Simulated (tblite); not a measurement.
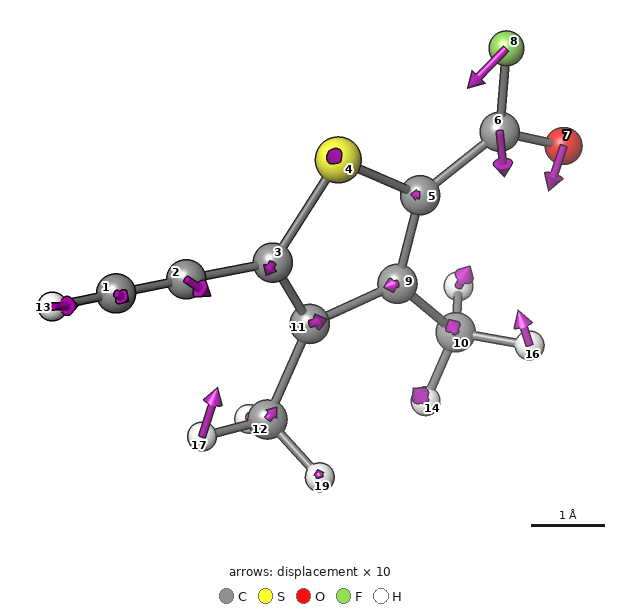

A relaxation of C9H7FOS. The starting structure is drawn; purple arrows show the displacements, 10 times their true length. The two geometries are superimposed by the best rigid fit.

A ball-and-stick model, seen at a tilt.

These are results of tblite 0.8.0, GFN2-xTB geometry optimisation, gas phase, not measurements. 

What did the optimiser do to the structure, and how much energy did it gain?

After 29 geometry steps the energy has fallen by 5.91 kcal/mol. The largest move after the best rigid fit is that of the F atom, 0.079 Å. By element the largest moves are F 0.079 Å, C 0.077 Å, H 0.077 Å, O 0.070 Å, S 0.033 Å. Among the contacts that change: C–C 1.461 → 1.409 Å, C–C 1.446 → 1.398 Å, C–O 1.225 → 1.190 Å, C–H 1.078 → 1.049 Å. Among the angles between lasting bonds that change: C–C–F 117.7° → 111.6°, O–C–F 115.5° → 118.8°, C–C–O 126.8° → 129.6°.
